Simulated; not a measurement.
## Single-point calculation, with input and output: CH₂F₂Si

System: CH₂F₂Si.
Method: PBE0/def2-SVP, RKS, dispersion D4.

The geometry was optimised with wB97X-V/def2-SVP.

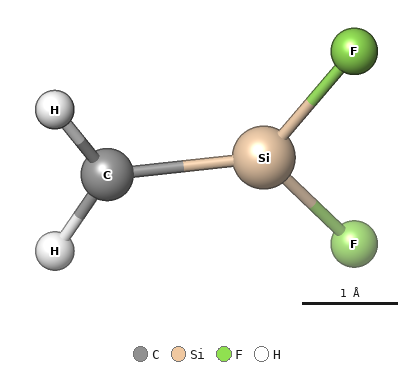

*The input geometry (ball-and-stick view, seen at an oblique angle).*

**The input**
```yaml
crystal:
  periodic: [false, false, false]
  atoms:
    - {symbol: C, position_ang: [-0.745186, 0.413162, 0.766882]}
    - {symbol: Si, position_ang: [0.004645, -0.386384, -0.498280]}
    - {symbol: F, position_ang: [-0.151811, -0.082283, -2.064405]}
    - {symbol: F, position_ang: [1.028119, -1.615802, -0.394445]}
    - {symbol: H, position_ang: [-1.429123, 1.244134, 0.578469]}
    - {symbol: H, position_ang: [-0.562244, 0.117773, 1.802780]}
basis:
  gaussian: {orbitals: def2-SVP}
hamiltonian: {xc: pbe0, dispersion: d4}
```

Run as:
```bash
dft run run.yaml --threads 1 --pin off --max-ram 3480MiB --events-out events.jsonl --progress --plain --runs-dir runs
```

**What the program printed**
```
Functional definition: PBE0
  name "PBE0"
  parameter a = 0.25
  parameter kappa = 0.804
  parameter beta = 0.06672455060314922
  exchange = (1 - a)*pbe_x(kappa = kappa, mu = beta*pi^2/3) + a*exact_x
  correlation = pbe_c(beta = beta)
674 factors; integrals over basis functions are off by at most 6.8e-4 eV
mean field evaluation 1: about -14356.6908 eV, gradient 5.9e1 eV
mean field evaluation 2: about -14345.8937 eV, gradient 7.9e1 eV
mean field evaluation 4: about -14364.6671 eV, gradient 6.0e0 eV
mean field evaluation 8: about -14364.7789 eV, gradient 2.4e-1 eV
mean field evaluation 16: about -14364.7790 eV, gradient 1.5e-5 eV
mean field -14364.77898956 eV, -527.8958910693 hartree, gradient 1.5e-5 eV, S^2 0.000000; 0 other end points of the search recorded, 0 dependent functions left out
reference -14364.77900928 eV, -527.8958917942 hartree; 20, 20 occupied and 50, 50 virtual orbitals, 674 factors
Total energy: -14364.86143685 eV, -527.8989209514 hartree
```

**Key numbers**

| quantity | value |
| --- | --- |
| outcome | converged |
| total energy | −527.898921 hartree |
| SCF energy | −527.895892 hartree |
| dispersion energy | −0.003029 hartree |
| basis functions | 70 |
| SCF solution under orbital rotations | stable |
| hardware | 1 thread of Arm Neoverse V2, 128 GiB of memory available, shared host |
| wall time | 1.6 s |
| peak memory | 0.11 GiB |
